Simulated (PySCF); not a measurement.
## NMR shielding calculation, with input and output: C₃H₉BO₃

C₃H₉BO₃, SMILES CC(C)OB(O)O, computed with GIAO BHandHLYP/pcSseg-1 NMR shielding, non-relativistic, gas phase (PySCF 2.14.0).

The geometry comes from this level: GFN2-xTB. It belongs to a series of runs on one base structure; here: BHandHLYP/pcSseg-1; damp 0.3. Figures and captions count atoms from 1; the log counts them from 0 in places.

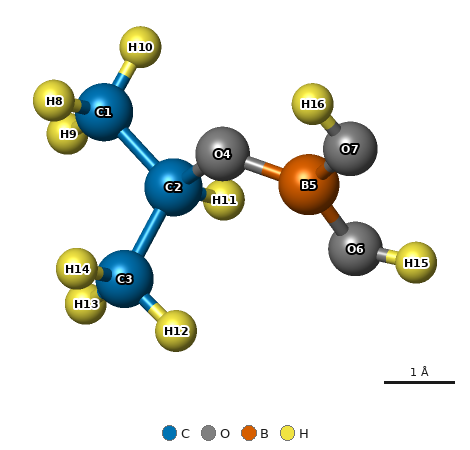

Figure 1. The input geometry (ball-and-stick view, seen at a tilt; atoms are numbered from 1 in the order of the input). Bond lengths as drawn: B–O 1.36 to 1.37 Å, C–C 1.53 Å, C–H 1.09 to 1.10 Å, C–O 1.42 Å and H–O 0.96 Å.

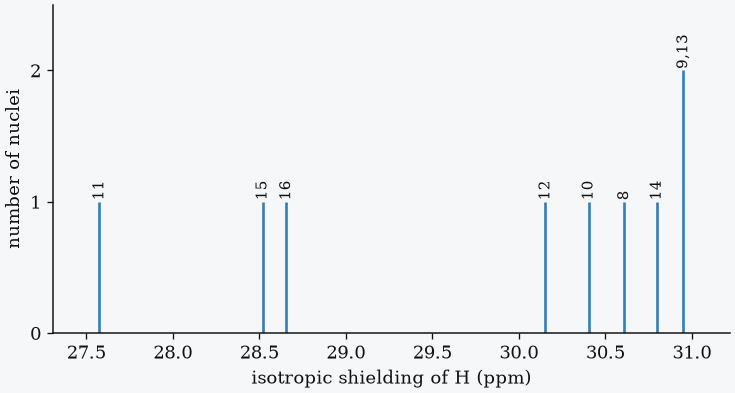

Figure 2. Isotropic shieldings of the hydrogen nuclei in this fixed geometry, labelled by atom number; shielding grows to the right, so chemical shift grows to the left. The least shielded is H11 (27.6 ppm), the most shielded H13 (31.0 ppm).

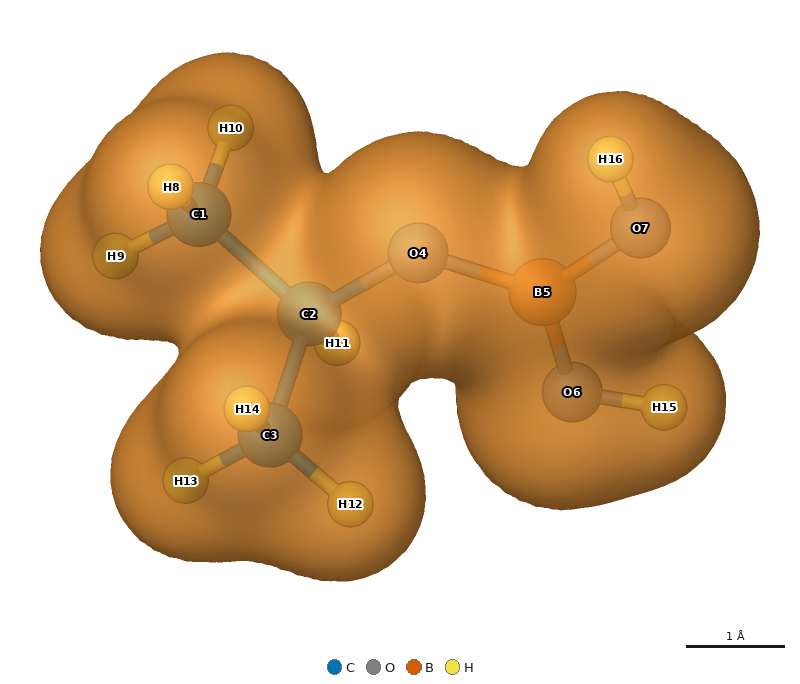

Figure 3. Isosurface of the total electron density at 0.1 e/Å³ (orange), seen face on. At this value the surface is in one piece. On the grid the lowest density along these lines, outside the cores, is 1.6 e/Å³ (B–O, 1.36 Å), 1.7 e/Å³ (C–O, 1.42 Å), 1.7 e/Å³ (C–C, 1.53 Å) and 2.5 e/Å³ (O–H, 0.96 Å).

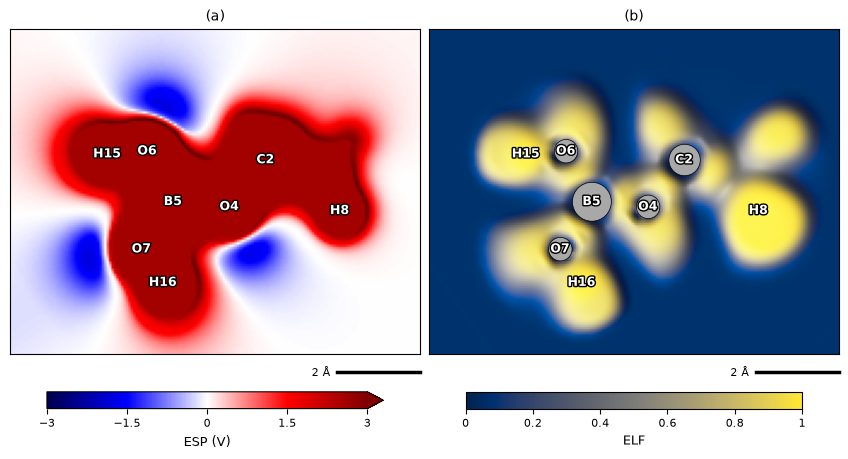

Figure 4. (a) electrostatic potential; (b) ELF on the plane of atoms O6, B5 and O7. Grey discs, where drawn, cover atomic cores. The section cuts through C, O, B and H sites. C–O (1.42 Å): the ELF peaks at about 0.90 between the atoms (a shared but strongly polarised pair).

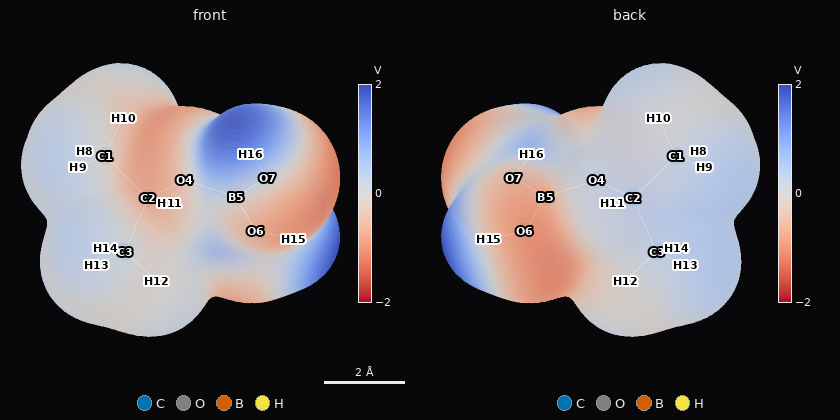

Figure 5. The molecular electrostatic potential painted on the density surface at 0.001 e/bohr³, seen at a tilt and from behind; the colour scale runs from red (negative) to blue (positive). A positive charge is drawn to the negative regions and a negative charge to the positive ones.

The input and output of the run follow.

## Input
```
{"job": {"kind": "nmr", "xc": "BHandHLYP", "basis": "pcSseg-1", "pop": true, "scf": {"damp": 0.3}}, "charge": 0, "multiplicity": 1}
C     -1.361583     1.483092    -0.239700
C     -0.612362     0.154228    -0.206474
C     -1.226418    -0.812461     0.803769
O      0.741098     0.427319     0.140958
B      1.764439    -0.393772    -0.199626
O      1.572397    -1.534312    -0.918933
O      3.029377    -0.051349     0.185125
H     -1.352783     1.937028     0.747850
H     -2.389985     1.321446    -0.550177
H     -0.882025     2.163808    -0.937931
H     -0.629650    -0.310205    -1.201311
H     -0.677771    -1.750555     0.790235
H     -2.266111    -1.003734     0.552483
H     -1.171746    -0.387437     1.803406
H      2.387477    -1.999246    -1.103068
H      3.068045     0.765095     0.681031
```

The first line tells a small driver script what to run in PySCF; the rest is the geometry in Å.

Launch command:
```bash
OMP_NUM_THREADS=1 python <driver script> task.json out
```

## Output
```
damping 0.30 in the first 6 cycles
final grid: 126808 points
cycle   1  E = -370.0371011559  dE =  1.026e+00  |g| = 9.235e-01  |ddm| = 3.244e+00
cycle   2  E = -370.1637854112  dE = -1.267e-01  |g| = 4.181e-01  |ddm| = 6.646e-01
cycle   3  E = -370.1870682354  dE = -2.328e-02  |g| = 1.828e-01  |ddm| = 2.938e-01
cycle   4  E = -370.1916098717  dE = -4.542e-03  |g| = 8.317e-02  |ddm| = 1.274e-01
cycle   5  E = -370.1925063414  dE = -8.965e-04  |g| = 3.745e-02  |ddm| = 6.008e-02
cycle   6  E = -370.1924772436  dE =  2.910e-05  |g| = 4.057e-02  |ddm| = 3.815e-02
cycle   7  E = -370.1924211763  dE =  5.607e-05  |g| = 4.474e-02  |ddm| = 4.258e-02
cycle   8  E = -370.1927385557  dE = -3.174e-04  |g| = 1.827e-03  |ddm| = 2.242e-02
cycle   9  E = -370.1927391016  dE = -5.459e-07  |g| = 1.111e-04  |ddm| = 9.536e-04
cycle  10  E = -370.1927391054  dE = -3.828e-09  |g| = 2.840e-05  |ddm| = 1.713e-04
cycle  11  E = -370.1927391056  dE = -1.875e-10  |g| = 6.593e-06  |ddm| = 2.378e-05
converged SCF energy = -370.1927391056

GIAO shielding tensors (ppm)
atom      isotropic    diamagn.    paramagn.     s11        s22        s33       span
  0 C      159.989     246.099     -86.110    142.037    152.516    185.415     43.379
  1 C      118.431     241.589    -123.159     89.427    108.678    157.187     67.760
  2 C      160.131     248.375     -88.244    141.743    153.030    185.620     43.877
  3 O      228.021     399.956    -171.935    151.961    259.874    272.228    120.268
  4 B       85.176     195.749    -110.573     81.688     85.179     88.661      6.973
  5 O      265.405     389.514    -124.109    203.210    292.207    300.798     97.588
  6 O      256.203     387.576    -131.374    190.803    266.521    311.285    120.482
  7 H       30.609      30.328       0.281     27.590     28.915     35.322      7.732
  8 H       30.935      29.591       1.344     26.843     28.565     37.399     10.556
  9 H       30.403      30.040       0.364     26.281     28.350     36.579     10.299
 10 H       27.576      32.282      -4.706     24.149     28.391     30.188      6.039
 11 H       30.154      31.281      -1.127     25.320     29.995     35.146      9.825
 12 H       30.966      30.375       0.591     26.832     28.514     37.552     10.720
 13 H       30.797      31.151      -0.354     28.103     28.763     35.524      7.421
 14 H       28.519      29.974      -1.455     21.156     23.953     40.448     19.291
 15 H       28.655      33.175      -4.519     21.271     25.319     39.376     18.105
```

## Summary

| quantity | value |
| --- | --- |
| outcome | converged |
| total energy | −370.192739 hartree |
| HOMO | −9.73 eV |
| LUMO | 2.01 eV |
| dipole moment | 0.39 D |
| isotropic shielding, C | 118.4 to 160.1 ppm |
| isotropic shielding, O | 228.0 to 265.4 ppm |
| isotropic shielding, B | 85.2 ppm |
| isotropic shielding, H | 27.6 to 31.0 ppm |
| hardware | 1 CPU thread, shared host |
| wall time | 26 s |
| peak memory | 0.7 GiB |

## Notes

Settings chosen away from the usual ones: BHandHLYP/pcSseg-1; damp 0.3.

Hardware: one thread of AMD EPYC 7B13. The machine was shared with other jobs.
